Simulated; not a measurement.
# ZrSe₂: electron bands

A single layer of ZrSe₂ with a hexagonal cell, 3.2 Å from its lowest to its highest nuclei, with a = 3.764 Å in the plane. The plot shows bands computed with PBE (a plane-wave cutoff of 420 eV and 6 × 6 × 1 k-points). Dots are the computed points. Zero is the top of the valence band.

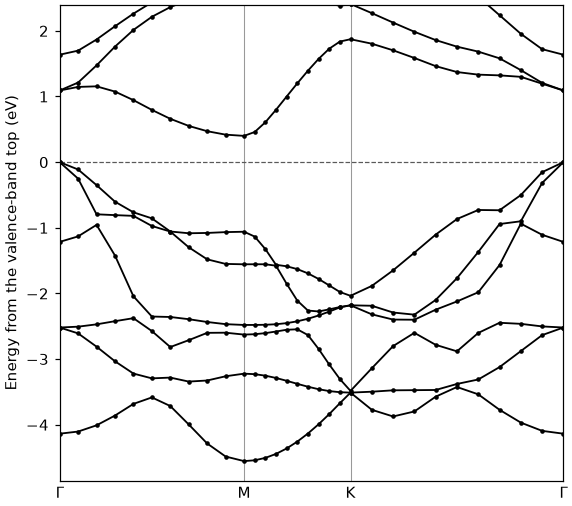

**Where on the path is the highest filled state?** At Γ.

**Where is the bottom of the conduction band?** At M.

**Is the gap on this path direct, and how large is it?** Indirect, 0.40 eV; the smallest vertical gap is 1.09 eV.

Gaps from PBE tend to fall short of measured ones, often by a third or more. Spin–orbit coupling isn't included.

Run time: 1.8 s on 8 threads of Arm Neoverse V1, shared host (SCF and bands, PBE, ZrSe2, 3 atoms, k-mesh 6×6×1, cutoff 420 eV).
